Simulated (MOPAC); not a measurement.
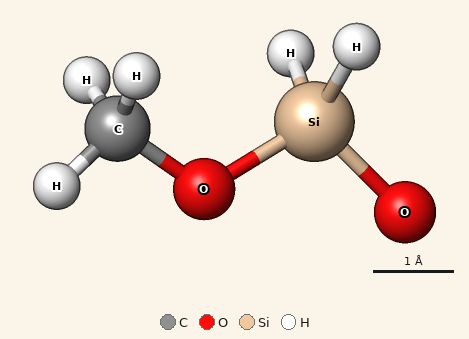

**Figure 1.** The structure as given in the input (ball-and-stick view, seen at a tilt).

## Ts check calculation, with input and output: CH5O2Si (part 1 of 2)

System: CH5O2Si, multiplicity 2.
Method: PM3, unrestricted (MOPAC 23.2.5).

The geometry was optimised with PM3.

## Input (mol.mop)
```
FORCETS PM3 AUX(PRECISION=9) THREADS=1
CH5O2Si

C 0.005236 1 0.008631 1 0.043051 1
O 1.382226 1 0.009582 1 0.168251 1
Si 2.183277 1 1.495399 1 -0.109916 1
O 3.797046 1 1.215545 1 0.121203 1
H -0.305016 1 -1.018294 1 0.262178 1
H -0.471922 1 0.694457 1 0.756223 1
H -0.313704 1 0.277058 1 -0.973232 1
H 1.939873 1 2.013948 1 -1.509661 1
H 1.701827 1 2.580446 1 0.827403 1
```

Run on 1 thread of AMD EPYC (Zen 3), 192 GiB of memory available, shared host.

Run as:
```bash
mopac mol.mop
```

## What the program printed
```
MOPAC v23.2.5
PM3 CALCULATION RESULTS

 *  PM3        - The PM3 Hamiltonian to be used
 *  FORCETS    - VERIFY THAT TRANSITION STATE IS GENUINE
 *  THREADS=1  - MULTI-THREADING NOT USED
 *  AUX        - OUTPUT AUXILIARY INFORMATION
FORCETS PM3 AUX(PRECISION=9) THREADS=1
 CH5O2Si

   ATOM   CHEMICAL          X               Y               Z
  NUMBER   SYMBOL      (ANGSTROMS)     (ANGSTROMS)     (ANGSTROMS)

     1       C          0.00523600  *   0.00863100  *   0.04305100  *
     2       O          1.38222600  *   0.00958200  *   0.16825100  *
     3      Si          2.18327700  *   1.49539900  *  -0.10991600  *
     4       O          3.79704600  *   1.21554500  *   0.12120300  *
     5       H         -0.30501600  *  -1.01829400  *   0.26217800  *
     6       H         -0.47192200  *   0.69445700  *   0.75622300  *
     7       H         -0.31370400  *   0.27705800  *  -0.97323200  *
     8       H          1.93987300  *   2.01394800  *  -1.50966100  *
     9       H          1.70182700  *   2.58044600  *   0.82740300  *

          CARTESIAN COORDINATES

    NO.       ATOM           X           Y           Z

     1         C          0.0052      0.0086      0.0431
     2         O          1.3822      0.0096      0.1683
     3        Si          2.1833      1.4954     -0.1099
     4         O          3.7970      1.2155      0.1212
     5         H         -0.3050     -1.0183      0.2622
     6         H         -0.4719      0.6945      0.7562
     7         H         -0.3137      0.2771     -0.9732
     8         H          1.9399      2.0139     -1.5097
     9         H          1.7018      2.5804      0.8274

           Empirical Formula: C H5 O2 Si  =     9 atoms

      MOLECULAR POINT GROUP   :   Cs

          UHF CALCULATION, NO. OF ALPHA ELECTRONS =   13
                           NO. OF BETA  ELECTRONS =   12

          HEAT OF FORMATION =     -91.848602 KCALS/MOLE
 DIPOLE           X         Y         Z       TOTAL
 POINT-CHG.    -1.843     1.602    -0.564     2.506
 HYBRID        -0.251    -0.010    -0.020     0.252
 SUM           -2.094     1.592    -0.584     2.695

          GRADIENT NORM =   0.07918

          TIME FOR SCF CALCULATION =    0.03

          TIME FOR DERIVATIVES     =    0.00

          ORIENTATION OF MOLECULE IN FORCE CALCULATION

    NO.       ATOM         X         Y         Z

     1          C       0.0052    0.0086    0.0431
     2          O       1.3822    0.0096    0.1683
     3         Si       2.1833    1.4954   -0.1099
     4          O       3.7970    1.2155    0.1212
     5          H      -0.3050   -1.0183    0.2622
     6          H      -0.4719    0.6945    0.7562
     7          H      -0.3137    0.2771   -0.9732
     8          H       1.9399    2.0139   -1.5097
     9          H       1.7018    2.5804    0.8274

    FIRST DERIVATIVES WILL BE USED IN THE CALCULATION OF SECOND DERIVATIVES

          ESTIMATED TIME TO COMPLETE CALCULATION =        1.48 SECONDS
 STEP:   1 TIME =     0.00 SECS, INTEGRAL =      0.00 TIME LEFT: 172799.97
 STEP:   2 TIME =     0.00 SECS, INTEGRAL =      0.01 TIME LEFT: 172799.96
 STEP:   3 TIME =     0.00 SECS, INTEGRAL =      0.01 TIME LEFT: 172799.96
 STEP:   4 TIME =     0.00 SECS, INTEGRAL =      0.02 TIME LEFT: 172799.96
 STEP:   5 TIME =     0.00 SECS, INTEGRAL =      0.02 TIME LEFT: 172799.96
 STEP:   6 TIME =     0.01 SECS, INTEGRAL =      0.02 TIME LEFT: 172799.95
 STEP:   7 TIME =     0.01 SECS, INTEGRAL =      0.03 TIME LEFT: 172799.94
 STEP:   8 TIME =     0.01 SECS, INTEGRAL =      0.04 TIME LEFT: 172799.93
 STEP:   9 TIME =     0.02 SECS, INTEGRAL =      0.06 TIME LEFT: 172799.91
 STEP:  10 TIME =     0.01 SECS, INTEGRAL =      0.07 TIME LEFT: 172799.90
 STEP:  11 TIME =     0.00 SECS, INTEGRAL =      0.08 TIME LEFT: 172799.89
 STEP:  12 TIME =     0.02 SECS, INTEGRAL =      0.10 TIME LEFT: 172799.88
 STEP:  13 TIME =     0.01 SECS, INTEGRAL =      0.11 TIME LEFT: 172799.87
 STEP:  14 TIME =     0.00 SECS, INTEGRAL =      0.11 TIME LEFT: 172799.86
 STEP:  15 TIME =     0.00 SECS, INTEGRAL =      0.11 TIME LEFT: 172799.86
 STEP:  16 TIME =     0.00 SECS, INTEGRAL =      0.11 TIME LEFT: 172799.86
 STEP:  17 TIME =     0.00 SECS, INTEGRAL =      0.12 TIME LEFT: 172799.86
 STEP:  18 TIME =     0.00 SECS, INTEGRAL =      0.12 TIME LEFT: 172799.85
 STEP:  19 TIME =     0.00 SECS, INTEGRAL =      0.12 TIME LEFT: 172799.85
 STEP:  20 TIME =     0.00 SECS, INTEGRAL =      0.13 TIME LEFT: 172799.84
 STEP:  21 TIME =     0.00 SECS, INTEGRAL =      0.13 TIME LEFT: 172799.84
 STEP:  22 TIME =     0.02 SECS, INTEGRAL =      0.15 TIME LEFT: 172799.82
 STEP:  23 TIME =     0.01 SECS, INTEGRAL =      0.16 TIME LEFT: 172799.82
 STEP:  24 TIME =     0.00 SECS, INTEGRAL =      0.16 TIME LEFT: 172799.81
 STEP:  25 TIME =     0.02 SECS, INTEGRAL =      0.18 TIME LEFT: 172799.80
 STEP:  26 TIME =     0.01 SECS, INTEGRAL =      0.19 TIME LEFT: 172799.79
 STEP:  27 TIME =     0.00 SECS, INTEGRAL =      0.19 TIME LEFT: 172799.78

(To convert to Hartree/Bohr^2, multiply by (10^(-21) x N x a0^2)/(4.184 x 627.51) =  0.0642)

           FORCE MATRIX IN MILLIDYNES/ANGSTROM

                  C  1       O  2      Si  3       O  4       H  5       H  6
 ------------------------------------------------------------------------------
     C    1  14.903806
     O    2   6.007265   9.556461
    Si    3   0.856416   4.453474   9.482461
     O    4   0.100519   0.322950   4.641121   5.204127
     H    5   4.748195   0.544603   0.040807   0.029001   5.423266
     H    6   4.593741   0.462675   0.046506   0.003729   0.512611   5.197494
     H    7   4.593532   0.462443   0.046406   0.003855   0.514484   0.527224
     H    8   0.034851   0.253435   1.912616   0.244286   0.002234   0.003757
     H    9   0.034598   0.253204   1.913572   0.247022   0.002292   0.013119

                  H  7       H  8       H  9
 ------------------------------------------
     H    7   5.198771
     H    8   0.012844   2.204459
     H    9   0.003663   0.180854   2.204955

          MOLECULAR WEIGHT =   77.13

          ROTATIONAL CONSTANTS IN CM(-1)

          A =    0.66709289   B =    0.11271623   C =    0.10170815

           PRINCIPAL MOMENTS OF INERTIA IN UNITS OF 10**(-40)*GRAM-CM**2

          A =       41.9623   B =      248.3471   C =      275.2263

          HEAT OF FORMATION =     -91.848602 KCALS/MOLE

          ZERO POINT ENERGY      36.518 KCAL/MOL

         NOTE: SYSTEM IS NOT A GROUND STATE, THEREFORE ZERO POINT
         ENERGY IS NOT MEANINGFULL. ZERO POINT ENERGY PRINTED
         DOES NOT INCLUDE THE  5 IMAGINARY FREQUENCIES

                         Atoms used in the FORCETS calculation

             1     C   0.00523600 +1   0.00863100 +1   0.04305100 +1
             2     O   1.38222600 +1   0.00958200 +1   0.16825100 +1
             3    Si   2.18327700 +1   1.49539900 +1  -0.10991600 +1
             4     O   3.79704600 +1   1.21554500 +1   0.12120300 +1
             5     H  -0.30501600 +1  -1.01829400 +1   0.26217800 +1
             6     H  -0.47192200 +1   0.69445700 +1   0.75622300 +1
             7     H  -0.31370400 +1   0.27705800 +1  -0.97323200 +1
             8     H   1.93987300 +1   2.01394800 +1  -1.50966100 +1
             9     H   1.70182700 +1   2.58044600 +1   0.82740300 +1

           NORMAL COORDINATE ANALYSIS (Total motion = 1 Angstrom)

   Root No.       1         2         3         4         5         6         7         8

                 1 A"      2 ????    3 ????    4 ????    5 ????    6 ????    7 ????    2 A"

                 -43.9     -18.8     -11.8      -6.4      -3.0       1.0      23.5     104.1

           1   -0.0081   -0.0322    0.0205    0.0390   -0.0252    0.1042   -0.0214   -0.0017
           2    0.0180    0.0840   -0.0510   -0.0560    0.0563    0.0391    0.0566    0.0030
           3    0.0869    0.0299    0.1242   -0.0647   -0.0173    0.0111    0.0276   -0.0087
           4    0.0059   -0.0267    0.0261    0.0324   -0.0233    0.1056   -0.0293    0.0005
           5   -0.0169    0.0267   -0.0187   -0.0065    0.0967    0.0398    0.0519   -0.0037
           6   -0.0665   -0.0301    0.0618    0.0070   -0.0392   -0.0042    0.1145   -0.0349
           7    0.0032    0.0102   -0.0229   -0.0075   -0.0719    0.1015    0.0103   -0.0005
           8   -0.0117    0.0243    0.0052    0.0253    0.1215    0.0406    0.0064    0.0062
           9   -0.0459    0.0631    0.0488    0.0621   -0.0469   -0.0116   -0.0143    0.0161
          10   -0.0077    0.0054   -0.0052   -0.0137   -0.0600    0.1041   -0.0008    0.0007
          11    0.0153   -0.0334    0.0402    0.0930    0.1696    0.0421   -0.0100   -0.0057
          12    0.0628    0.0264   -0.0326    0.1878   -0.0717   -0.0281    0.0435   -0.0064
          13   -0.0114   -0.0571    0.0525    0.0651    0.0097    0.1071   -0.0498   -0.0255
          14    0.0303    0.0746   -0.0528   -0.0688    0.0438    0.0391    0.0869    0.0658
          15    0.1397   -0.0494    0.1612   -0.0877   -0.0263    0.0153    0.1298    0.2522
          16    0.0854    0.0222    0.0364   -0.0235   -0.0343    0.1118   -0.0569    0.0166
          17    0.0451    0.0359   -0.0452   -0.0780    0.0320    0.0394    0.1474    0.1938
          18    0.1238    0.1126    0.1294   -0.0853   -0.0000    0.0160   -0.0835   -0.1787
          19   -0.1090   -0.0678   -0.0294    0.0823   -0.0502    0.0927    0.0467    0.0017
          20    0.0054    0.1864   -0.0812   -0.0611    0.0605    0.0383   -0.0592   -0.2454
          21    0.1155    0.0681    0.1320   -0.0796   -0.0083    0.0145   -0.0243   -0.0745
          22    0.0927    0.0087   -0.0974    0.0811   -0.1101    0.0873    0.0548   -0.0040
          23   -0.0574    0.1231    0.0218    0.0060    0.1185    0.0408   -0.1217    0.0648
          24   -0.0784    0.1000    0.0677    0.0394   -0.0413   -0.0091   -0.0700    0.0387
          25   -0.0767    0.0494   -0.0086   -0.1260   -0.0889    0.1096    0.0125    0.0020
          26    0.0099   -0.0247   -0.0220    0.0114    0.1044    0.0398    0.1066   -0.0333
          27   -0.1118    0.1402    0.0875    0.0172   -0.0356   -0.0066   -0.1299    0.0635

   Root No.       9        10        11        12        13        14        15        16

                 1 A'      2 A'      3 A"      4 A"      3 A'      4 A'      5 A'      6 A'

                 190.4     336.0     398.2     655.9     769.9     804.9     825.5     940.0

           1   -0.0224    0.0781    0.0024    0.0004    0.0022    0.0094    0.0525    0.0307
           2    0.0792    0.0715    0.0000   -0.0008   -0.0023    0.0035    0.0343    0.0305
           3   -0.0210   -0.0094   -0.0058   -0.0032    0.0007    0.0001   -0.0033   -0.0044
           4   -0.0182    0.0792    0.0041    0.0030    0.0048    0.0055    0.0146    0.0125
           5   -0.0671   -0.0501   -0.0065   -0.0080   -0.0234    0.0058    0.1114    0.0449
           6    0.0130    0.0198   -0.0247   -0.0317    0.0060   -0.0007   -0.0251   -0.0095
           7    0.0039   -0.0444   -0.0067   -0.0018   -0.0214    0.0128   -0.0070   -0.1399
           8   -0.0691    0.0124    0.0142    0.0044   -0.0000   -0.0341   -0.0732   -0.0287
           9    0.0174   -0.0085    0.0563    0.0185   -0.0022    0.0096    0.0169   -0.0070
          10    0.0393   -0.0628    0.0029   -0.0005   -0.0192   -0.0395   -0.0614    0.1964
          11    0.1153   -0.0452   -0.0129    0.0028    0.0162    0.0089    0.0150   -0.0318
          12   -0.0240    0.0059   -0.0476    0.0114   -0.0057   -0.0063   -0.0096    0.0273
          13   -0.1437   -0.0484    0.0004   -0.0022   -0.0440    0.0244    0.2681    0.1958
          14    0.1151    0.1083    0.0007    0.0034    0.0106   -0.0005   -0.0242   -0.0130
          15   -0.0288   -0.0268   -0.0057    0.0132   -0.0064    0.0023    0.0299    0.0209
          16    0.0355    0.1371    0.0114    0.0146    0.0211    0.0083   -0.0157   -0.0092
          17    0.1346    0.1237    0.0013    0.0068    0.0122   -0.0002   -0.0319   -0.0146
          18   -0.0343   -0.0178   -0.0009   -0.0018   -0.0009    0.0017    0.0127    0.0102
          19    0.0344    0.1365   -0.0051   -0.0138    0.0210    0.0088   -0.0128   -0.0066
          20    0.1159    0.1193    0.0025   -0.0072    0.0120   -0.0005   -0.0345   -0.0179
          21   -0.0299   -0.0168   -0.0028   -0.0011   -0.0011    0.0000    0.0004   -0.0040
          22   -0.0497   -0.0962    0.2982   -0.3366    0.4065   -0.0082    0.0399    0.0130
          23   -0.0788   -0.0127   -0.2669   -0.2873    0.0306    0.3990   -0.1606    0.1571
          24    0.0195   -0.0054   -0.1245   -0.0376   -0.0630    0.1650   -0.0331    0.0480
          25   -0.0544   -0.0838   -0.2584    0.3451    0.3934    0.0363    0.0322    0.0241
          26   -0.0827   -0.0223    0.1651    0.2575    0.0773    0.2775   -0.1239    0.1177
          27    0.0081    0.0082   -0.2830   -0.1059    0.1179   -0.3260    0.1096   -0.1109

   Root No.      17        18        19        20        21        22        23        24

                 5 A"      7 A'      8 A'      6 A"      9 A'     10 A'      7 A"     11 A'

                1023.6    1075.6    1206.0    1358.3    1363.0    1406.5    1931.1    1951.0
```

The MOPAC run behind this (9 atoms in its input) took 0.31 s on one thread of AMD EPYC 7R13 (Zen 3). The machine was shared, so the time is rough.
